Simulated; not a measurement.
# Structure: SbBr₃ monolayer

SbBr₃ monolayer; a = 6.999 Å in the plane. This is the relaxed structure, by PBE with D3(BJ) dispersion.

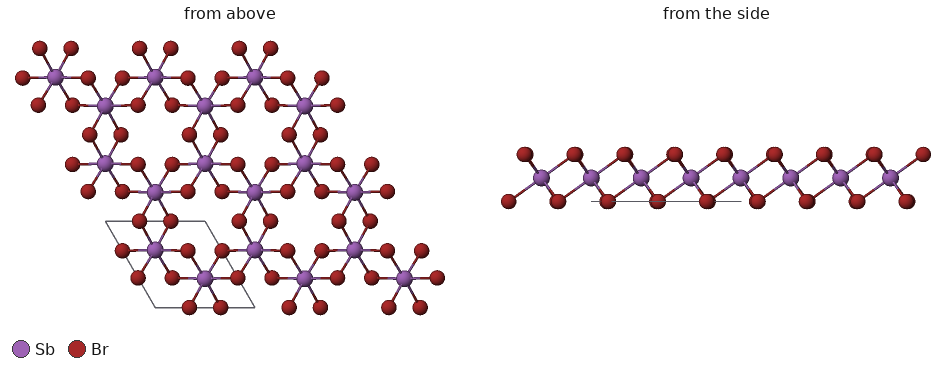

From bottom to top the planes hold Br, Sb, Br, and the layer measures 3.30 Å from the lowest to the highest nuclei. Each Sb has six Br neighbours, 2.83 Å away, at the corners of an octahedron. Seen from above, the upper and lower neighbours of Sb show at different places, turned by about 60°, which tells the octahedron from a prism.

Cost of the run (cell relaxation, PBE-D3(BJ), SbBr3, 8 atoms, k-mesh 6×6×1, cutoff 420 eV): 56 s of wall time on 4 threads of Intel Xeon Platinum 8488C (Sapphire Rapids), shared host.
